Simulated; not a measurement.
**Geometry relaxation, with input and output: YZn**

System: YZn (2 atoms in the cell).
Method: DFT PBE, scalar-relativistic, plane waves, PAW, no spin polarisation.

The structure was made by a generator, so it may or may not be a known phase. Figures and captions count atoms from 1; the log counts them from 0 in places.

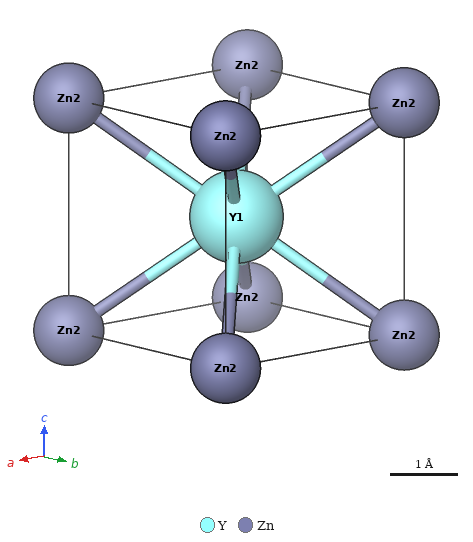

*The starting structure (ball-and-stick view of the cell of the calculation, seen at an oblique angle; atoms are numbered from 1 in the order of the input).*

### Summary

| quantity | value |
| --- | --- |
| outcome | converged |
| space group (tolerance 0.01 Å) | Pm-3m (221) |
| electrons treated | 23 |
| free energy | −7168.5113 eV |
| Fermi energy | 10.311 eV |
| gap on the k-point mesh | none (metallic) |
| pressure | 0.00 GPa |
| final volume | 45.85 Å³ |
| largest force (length of the vector) at the end | under 0.001 eV/Å |
| final cell | a = 3.579 Å, b = 3.579 Å, c = 3.580 Å, α = 90.00°, β = 90.00°, γ = 90.00° |
| hardware | 1 thread of Arm Neoverse V2, 24 GiB of memory available, shared host |
| wall time | 37 s |
| peak memory | 0.55 GiB |

### Input file
```yaml
crystal:
  lattice:
    - [3.5788213238, 0.0, 0.0]
    - [0.0, 3.5788213238, 0.0]
    - [0.0, 0.0, 3.5808199849]
  atoms:
    - { symbol: "Y", position: [0.5, 0.5, 0.5] }
    - { symbol: Zn, position: [0.0, 0.0, 0.0] }
basis:
  ecutwfc: 420
kpoints:
  mp_grid: { grid: [16, 16, 16] }
hamiltonian:
  xc: pbe
scf:
  occupations: { method: fermi_dirac, width: 0.15 }
output:
  forces: true
  stress: true
  eigenvalues: true
  write_density: true
  write_potential: true
  elf: true
  volumetric_format: npy
relax:
  adjacent_minimum: "off"
  f_tol: 0.001
  max_steps: 60
  cell: { stress_tol: 0.01 }
```

Launch command:
```bash
dft run input.yaml --threads 1 --pin off --max-ram 2560MiB --backend cpu --events-out ev --progress --plain --runs-dir out
```

### Log
```
Engine: dft, aarch64-unknown-linux-gnu
Pseudopotentials: kind: paw
Pseudopotential: Y, paw, valence charge 11, recommended cutoff 420 eV (normal), Y.paw
Pseudopotential: Zn, paw, valence charge 12, recommended cutoff 420 eV (normal), Zn.paw
Functional definition: PBE
  parameter kappa = 0.804
  parameter beta = 0.06672455060314922
  exchange = pbe_x(kappa = kappa, mu = beta*pi^2/3)
  correlation = pbe_c(beta = beta)
Crystal: 2 atoms, lattice volume = 45.863 Å³
Basis set: ecut = 420 eV, 895 PW (Γ), exchange–correlation on 48×48×48 points (8 copies of the dense FFT grid, shifted against one another)
Bands: 16, of which v1, the nominal top of the filled ones, is band 12 counted from 1 (11 counted from 0)
Symmetry: 16 space group operations
Space group: P4/mmm (ITA 123), of the structure as read, at distance tolerance 3.6e-5 Å
k-points: 405 of 4096
Non-local potential: Y, projectors of the file, l = 0: 3, l = 1: 2, l = 2: 2, l = 3: 1
Non-local potential: Zn, projectors of the file, l = 0: 2, l = 1: 2, l = 2: 3, l = 3: 1
PAW form: soft (Blöchl's): semilocal exchange-correlation on the pseudo side does not see the compensation charge
PAW one-centre angular grid: Y, 590 points (default); XC on 64 Gauss nodes
PAW one-centre angular grid: Zn, 590 points (default); XC on 64 Gauss nodes
Initial density: superposition of atomic densities (neutral atoms: chi_scale 0, normalization atom), corrected by the library's trained network
Initial wavefunctions: pseudopotential atomic-orbital guess
Functional: x = pbe(κ = 0.804, μ = 0.2195149727645171), c = pbe(β = 0.06672455060314922)
SCF iter   1: F=—  HF=-7168.512577 eV  |F-HF|=—  |Δ(HF+E_count)|=         —  Δρ=2.15e-3  dr2=3.15e-3  ethr=1.77e-3  ⟨swp⟩=5.1  Hψ=30567  notcnv=0
preconditioner: auto → none  [metal: Δε(μ)=0.015 eV  Ē_g=12.998 eV  σ=0.150 eV  W_gap=0.03  n_scr=6 (ndim 8)  ℏωp=25.1 eV  f_vac=0.000  D(μ)=1.92/eV (n_scr^D=18)  sad-step TF]
SCF iter   2: F=—  HF=-7168.511460 eV  |F-HF|=—  |Δ(HF+E_count)|=   1.12e-3  Δρ=1.22e-3  dr2=9.76e-4  ethr=1.37e-5  ⟨swp⟩=2.1  Hψ=13507  notcnv=0
SCF iter   3: F=—  HF=-7168.511369 eV  |F-HF|=—  |Δ(HF+E_count)|=   9.06e-5  Δρ=9.43e-4  dr2=2.42e-4  ethr=4.24e-6  ⟨swp⟩=2.0  Hψ=10041  notcnv=0
SCF iter   4: F=—  HF=-7168.511236 eV  |F-HF|=—  |Δ(HF+E_count)|=   1.33e-4  Δρ=1.85e-4  dr2=8.16e-6  ethr=1.05e-6  ⟨swp⟩=2.0  Hψ=8651  notcnv=0
SCF iter   5: F=—  HF=-7168.511254 eV  |F-HF|=—  |Δ(HF+E_count)|=   1.85e-5  Δρ=3.24e-5  dr2=3.80e-7  ethr=3.55e-8  ⟨swp⟩=2.2  Hψ=10446  notcnv=0
SCF iter   6: F=-7168.511254 eV  HF=-7168.511254 eV  |F-HF|=2.72e-8  |Δ(HF+E_count)|=   4.56e-8  Δρ=1.73e-5  dr2=7.86e-8  ethr=4.35e-10  ⟨swp⟩=8.7  Hψ=44850  notcnv=0
SCF 1 converged in 6 iterations: F = -7168.511254 eV  dr2 = 7.86e-8
  greatest PAW one-centre occupation: 0.993 electrons in one spin orbital (limit 2), on the Y atom at site 0 (counted from 0), in its partial waves of l = 0
relax step   1: F+E_penalty+E_count = -7168.51125416 eV  Δ(F+E_penalty+E_count) = +0.000e0 eV  max|allowed force component| = 1.257e-29 eV/Å  Δτ_max = 0.0000 Å  P = -0.013 GPa  Ω = 45.863 Å³  (6 SCF iters, dr2 threshold 1.00e-7 eV, accepted)
Crystal: 2 atoms, lattice volume = 45.850 Å³
Initial density: handed on by an earlier stage of this run
Initial wavefunctions: those handed on with the density
iter 1 solved again at ethr=1.44e-9 eV; its pass at ethr=3.10e-3 eV (dr2=3.32e-7 eV) is discarded
SCF iter   1: F=—  HF=-7168.511243 eV  |F-HF|=—  |Δ(HF+E_count)|=         —  Δρ=2.22e-5  dr2=3.77e-7  ethr=1.44e-9  ⟨swp⟩=2.5  Hψ=37989  notcnv=0
preconditioner: auto → none  [metal: Δε(μ)=0.013 eV  Ē_g=13.033 eV  σ=0.150 eV  W_gap=0.02  n_scr=6 (ndim 8)  ℏωp=25.1 eV  f_vac=0.000  D(μ)=1.90/eV (n_scr^D=18)]
SCF iter   2: F=—  HF=-7168.511258 eV  |F-HF|=—  |Δ(HF+E_count)|=   1.52e-5  Δρ=1.85e-5  dr2=9.03e-8  ethr=1.44e-9  ⟨swp⟩=2.0  Hψ=9628  notcnv=0
SCF iter   3: F=—  HF=-7168.511258 eV  |F-HF|=—  |Δ(HF+E_count)|=   2.60e-8  Δρ=4.36e-6  dr2=8.86e-9  ethr=3.93e-10  ⟨swp⟩=2.0  Hψ=9544  notcnv=0
SCF iter   4: F=-7168.511258 eV  HF=-7168.511258 eV  |F-HF|=9.82e-10  |Δ(HF+E_count)|=  1.03e-10  Δρ=2.34e-6  dr2=1.07e-9  ethr=9.26e-12  ⟨swp⟩=6.4  Hψ=32078  notcnv=0
SCF 2 converged in 4 iterations: F = -7168.511258 eV  dr2 = 1.07e-9
relax step   2: F+E_penalty+E_count = -7168.51125808 eV  Δ(F+E_penalty+E_count) = -3.924e-6 eV  max|allowed force component| = 7.218e-29 eV/Å  Δτ_max = 0.0000 Å  P = +0.004 GPa  Ω = 45.850 Å³  energy of the carried Pulay correction = +2.442e-6 eV  (4 SCF iters, dr2 threshold 2.13e-9 eV, accepted)
Initial wavefunctions: pseudopotential atomic-orbital guess (no wavefunctions were taken with the density)
iter 1 solved again at ethr=4.26e-8 eV; its pass at ethr=3.10e-3 eV (dr2=9.81e-6 eV) is discarded
SCF iter   1: F=—  HF=-7168.511240 eV  |F-HF|=—  |Δ(HF+E_count)|=         —  Δρ=2.70e-6  dr2=1.35e-9  ethr=4.26e-8  ⟨swp⟩=3.0  Hψ=50323  notcnv=0
eigensolver tolerance schedule: the retry pair's looser diagonalisation over-reported the residual by 7237.05 of it (diagonalisation noise at 0.11 of the residual, at the tolerance the schedule requests for it); recorded, not acted on — ethr = c·dr2/N_el stays at c = 1.0e-1
SCF iter   2: F=—  HF=-7168.511255 eV  |F-HF|=—  |Δ(HF+E_count)|=   1.51e-5  Δρ=8.89e-7  dr2=1.75e-10  ethr=5.89e-12  ⟨swp⟩=2.6  Hψ=12971  notcnv=0
SCF iter   3: F=—  HF=-7168.511255 eV  |F-HF|=—  |Δ(HF+E_count)|=  2.56e-10  Δρ=1.26e-6  dr2=3.97e-10  ethr=7.61e-13 (applied; sched 1.00e-12)  ⟨swp⟩=2.0  Hψ=9639  notcnv=0
SCF iter   4: F=—  HF=-7168.511255 eV  |F-HF|=—  |Δ(HF+E_count)|=  7.28e-12  Δρ=1.26e-7  dr2=1.32e-11  ethr=1.00e-12  ⟨swp⟩=2.0  Hψ=9606  notcnv=0
SCF iter   5: F=—  HF=-7168.511255 eV  |F-HF|=—  |Δ(HF+E_count)|=  3.64e-12  Δρ=7.30e-8  dr2=1.05e-12  ethr=5.74e-14 (applied; sched 1.00e-12)  ⟨swp⟩=2.1  Hψ=9730  notcnv=0
SCF iter   6: F=-7168.511255 eV  HF=-7168.511255 eV  |F-HF|=3.64e-12  |Δ(HF+E_count)|=  1.82e-12  Δρ=2.31e-8  dr2=8.96e-14  ethr=1.00e-12  ⟨swp⟩=4.0  Hψ=21854  notcnv=0
SCF 3 converged in 6 iterations: F = -7168.511255 eV  dr2 = 8.96e-14
relax step   3: F+E_penalty+E_count = -7168.51125543 eV  Δ(F+E_penalty+E_count) = +2.652e-6 eV  max|allowed force component| = 8.140e-29 eV/Å  Δτ_max = 0.0000 Å  P = +0.004 GPa  Ω = 45.850 Å³  stress off target by 7.64e-3 GPa  SCF on the basis re-selected at this cell (its energy is not comparable with the rows above)  (6 SCF iters)
```

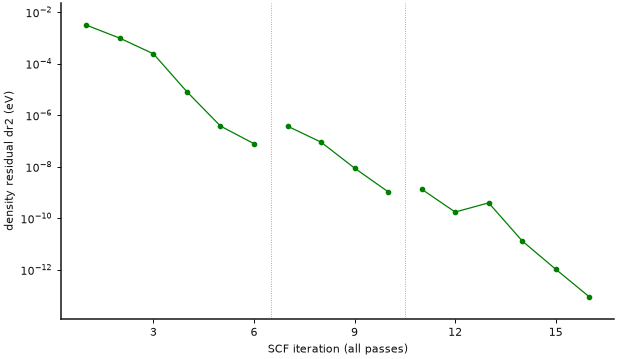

*Convergence of the self-consistent field: density residual dr2 against the SCF iteration. The dotted lines part the SCF passes of the relaxation: geometry steps, rejected trials and re-solves on a re-selected basis.*

The passes take 6, 4 and 6 iterations.

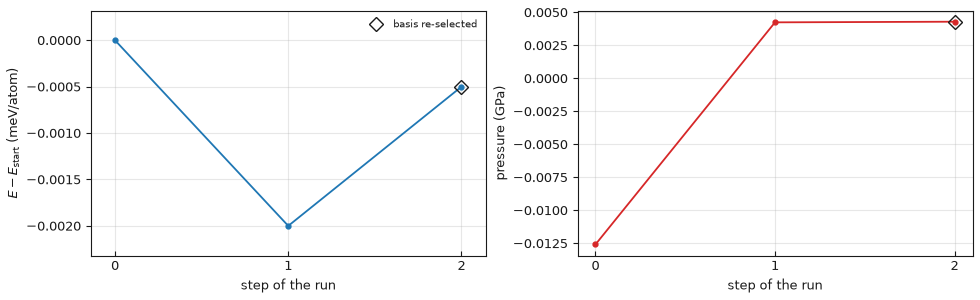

*Progress of the relaxation, step by step (the first geometry is step 0 here and step 1 in the log).*

The energy falls by next to nothing (0.0 meV per atom) in 1 geometry step. All forces vanish by symmetry, so only the cell relaxes. Pressure: −0.01 GPa at the start and 0.00 GPa at the end. The atoms keep their places relative to the cell (all moves are under 0.005 Å). The space group stays Pm-3m (No. 221). A last SCF at the same geometry on a re-selected plane-wave basis shifts the energy by +0.0 meV per atom.

```
basis re-selected at this cell: Δ(F+E_penalty+E_count) = +2.652e-6 eV, ΔP = +0.000 GPa vs the last step (what re-selecting the basis moved, of the pressure what is left beyond the Pulay correction that the steps carried, after the strain that the cell walked since its last selection, with what the two solves' SCF thresholds leave and, on support functions, any second-order correction that the steps lacked; it is no measure of the basis error at this ecutwfc). This SCF's stress stands 7.64e-3 GPa from its target on what of the cell is left free (relax.cell.stress_tol is 1.00e-2 GPa) and its largest allowed force component is 8.14e-29 eV/Å (relax.f_tol is 1.00e-3 eV/Å): within both
SCF converged after 6 iterations
Free energy (F): -7168.511255 eV
Harris-Foulkes:  -7168.511255 eV  (|F-HF|=3.64e-12)
Internal energy: -7168.377631 eV  (E = F + TS)
E sigma→0 (E₀):  -7168.444443 eV
Entropy (-TS):   -0.133625 eV (-66.812 meV/atom)
Fermi energy:    10.310820 eV
--- Per-component energies (eV) ---
  E_band       = -65.504051
  E_kinetic    = 436.155414
  E_local      = -2263.533457  (includes V_loc(G=0)·N_el)
  E_nonlocal   = 658.329944
  E_hartree    = 898.752087
  E_xc         = -311.434661
  E_vxc        = -252.106173  (∫ρ·V_xc dr)
  E_paw        = -4648.278252  (= ΣΔE_a)
  E_vpaw       = -441.853586  (= ΣTr[D̂ρ^β])
  E_aug_tail   = -0.000361  (compensation charges beyond the density's cutoff)
  E_ewald      = -1938.368344
  E_smearing   = -0.133625  (= −TS)
  E_closure    = 0.000000  (closes the sum)
  Σ components = -7168.511255   (vs F -7168.511255, Δ=0.00e0)
--- Forces (eV/Å), atoms counted from 1 ---
  atom   1  Y     -0.00000000    -0.00000000     0.00000000
  atom   2  Zn     0.00000000     0.00000000     0.00000000
  max |Σ_I F_I| component: 1.53e-28 eV/Å
--- Stress (GPa, compression-positive) ---
        0.007645       0.000000       0.000000
        0.000000       0.007645       0.000000
        0.000000       0.000000      -0.002418
  P = ⅓ Tr σ = 0.0043 GPa (0.043 kbar)
--- Band table (eV; the first three rows and the last of 405) ---
  k-point 0: bands = ["-32.4000", "-12.2640", "-12.2637", "-12.2637", "3.2681", "3.2682", "3.3222", "3.4594", "3.4594", "3.4596", "10.2890", "10.2891", "14.5467", "14.5467", "14.5480", "14.9733"]
  k-point 1: bands = ["-32.3992", "-12.2771", "-12.2626", "-12.2626", "3.2706", "3.2753", "3.3796", "3.4582", "3.4582", "3.4603", "10.2795", "10.3034", "14.0925", "14.0925", "14.5523", "14.7608"]
  k-point 2: bands = ["-32.3967", "-12.3142", "-12.2595", "-12.2595", "3.2775", "3.2946", "3.4548", "3.4548", "3.4625", "3.5509", "10.2121", "10.3456", "13.5242", "13.5242", "14.3376", "14.5648"]
  k-point 404: bands = ["-32.3325", "-12.5037", "-12.5037", "-12.5032", "3.3647", "3.3648", "3.3648", "3.5958", "3.5959", "8.4620", "8.4625", "8.4625", "9.8096", "15.4408", "15.4414", "15.4414"]
--- Relaxed structure (2 steps of the walk, 2 accepted, 1 SCFs on fresh bases) ---
  F+E_penalty+E_count = -7168.51125543 eV   max|allowed force component| = 8.140e-29 eV/Å   (the final SCF, on the basis selected at the relaxed cell)
  cell:  # Å, volume = 45.8501 Å³
    - [3.578882340980974, 0.0, 0.0]
    - [0.0, 3.578882340980974, 0.0]
    - [0.0, 0.0, 3.5796878676892163]
  atoms:
    - { symbol: Y, position: [0.5, 0.5, 0.5000000000000001] }
    - { symbol: Zn, position: [-2.233517927378444e-37, -1.3138340749284964e-38, 0.0] }
```

### Trajectory as extended XYZ (Å, eV, eV/Å), 3 frames, from step=1 to step=3
```
2
Lattice="3.5788 0.0000 0.0000 0.0000 3.5788 0.0000 0.0000 0.0000 3.5808" Properties=species:S:1:pos:R:3:forces:R:3 step=1 energy=-7168.51125 pressure_GPa=-0.01
Y     1.7894    1.7894    1.7904    0.0000   0.0000   0.0000
Zn    0.0000    0.0000    0.0000    0.0000   0.0000   0.0000
2
Lattice="3.5789 0.0000 0.0000 0.0000 3.5789 0.0000 0.0000 0.0000 3.5797" Properties=species:S:1:pos:R:3:forces:R:3 step=2 energy=-7168.51126 pressure_GPa=0.00
Y     1.7894    1.7894    1.7898    0.0000   0.0000   0.0000
Zn    0.0000    0.0000    0.0000    0.0000   0.0000   0.0000
2
Lattice="3.5789 0.0000 0.0000 0.0000 3.5789 0.0000 0.0000 0.0000 3.5797" Properties=species:S:1:pos:R:3:forces:R:3 step=3 energy=-7168.51126 pressure_GPa=0.00
Y     1.7894    1.7894    1.7898    0.0000   0.0000   0.0000
Zn    0.0000    0.0000    0.0000    0.0000   0.0000   0.0000
```

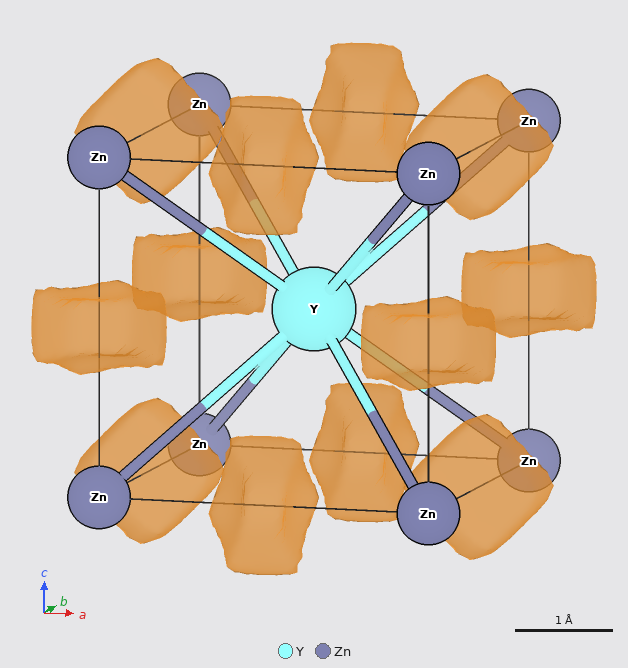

*Isosurface of the electron localisation function at 0.45 (orange), seen slightly off an axis. Only the valence region is drawn (cores and ρ < 0.01 e/Å³ removed). Sticks mark near contacts. The outline is the cell set on symmetry axes.*

Profiles from the grid: Y–Zn (3.10 Å): the ELF is about 0.20 at the midpoint; no shared electron pair. The fields are those of the smooth PAW valence density.

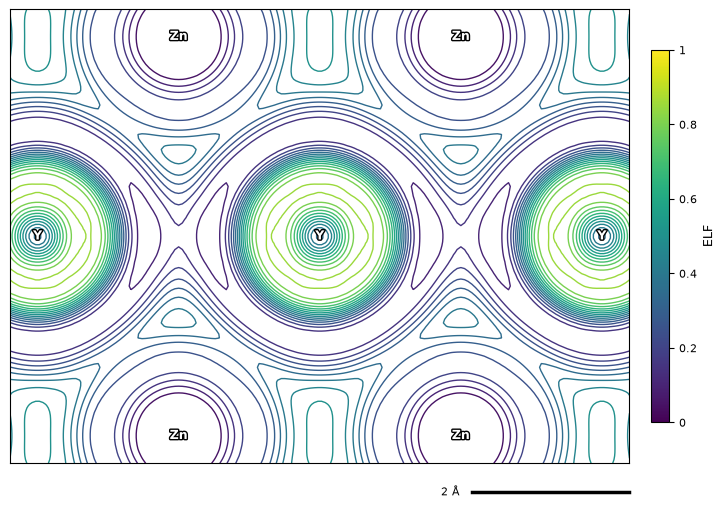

*ELF on the (011) plane of the conventional cell.*

The section cuts through Y and Zn sites. Y–Zn (3.10 Å): the ELF is about 0.20 at the midpoint (no shared electron pair). The strong features right at Y lie inside the PAW spheres (semicore, d or f shells) and say nothing about bonding.
